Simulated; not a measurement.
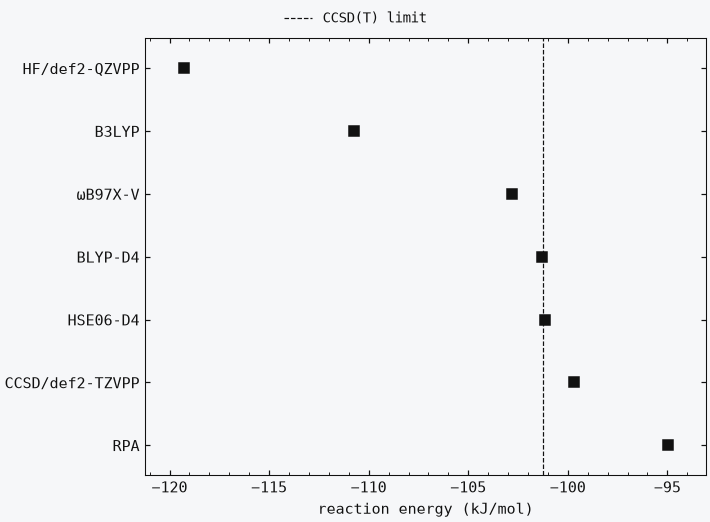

Electronic reaction energy of C₂H₉PSi (CC[SiH2]P) + HCl (Cl) → SiPH₄Cl (P[SiH2]Cl) + C₂H₆ (CC) (SMILES in brackets) at several levels (functionals in def2-TZVPP unless a basis is named), isolated molecules at PBE0-D4 triple-zeta geometries, minima by their frequencies, no zero-point or thermal terms. The line is frozen-core CCSD(T) at the basis limit (MP2 extrapolated from triple and quadruple zeta, plus CCSD(T) less MP2 in a smaller set). RPA holds a correlation term that converges slowly with the basis, so part of the distance to the limit is basis error. No dispersion term is added to B3LYP. The distance of CCSD/def2-TZVPP to the limit includes basis error.

Which level comes closest to the line (CCSD(T) limit), and which misses most?

Closest BLYP-D4 (−101.3 kJ/mol) and HSE06-D4 (−101.2 kJ/mol), against −101.2 kJ/mol; farthest HF/def2-QZVPP (−119.3 kJ/mol).

Give the values.

```csv
level,kJ/mol,less CCSD(T) limit
HF/def2-QZVPP,−119.3,−18.1
B3LYP,−110.7,−9.5
ωB97X-V,−102.8,−1.6
BLYP-D4,−101.3,−0.1
HSE06-D4,−101.2,0.1
CCSD/def2-TZVPP,−99.7,1.6
RPA,−95.0,6.2
CCSD(T) limit,−101.2,0.0
```

Known limits of this run: one conformer of each flexible molecule.
